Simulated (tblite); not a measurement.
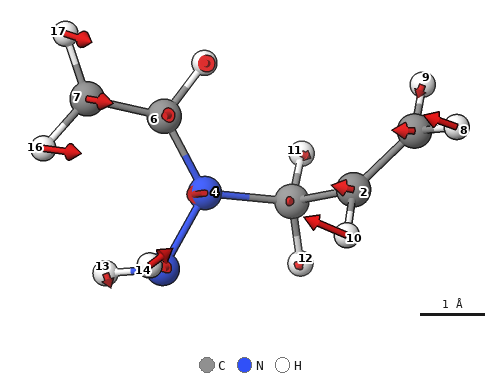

A relaxation of C$_{5}$H$_{10}$N$_{2}$. The starting structure is drawn; red arrows show the displacements, 3 times their true length. The two geometries are superimposed by the best rigid fit.

The picture is a ball-and-stick view, seen face on.

Computed with GFN2-xTB geometry optimisation, gas phase in tblite. 

**What happened in the run?**

Over 73 geometry steps the energy falls by 15.1 kJ/mol. The largest moves after the best rigid fit, 0.26 Å, are those of N and H atoms. Largest moves by element: H 0.26 Å, N 0.26 Å, C 0.17 Å. Among the contacts that change: N–N 1.429 → 1.408 Å, C–N 1.472 → 1.452 Å, C–H 1.096 → 1.077 Å, C–C 1.335 → 1.319 Å. Among the angles between lasting bonds that change: C–N–C 123.8° → 118.8°, N–C–C 130.5° → 126.2°, N–C–H 110.3° → 106.4°. The run took 0.31 s on 1 thread of Arm Neoverse V2, on a shared host.
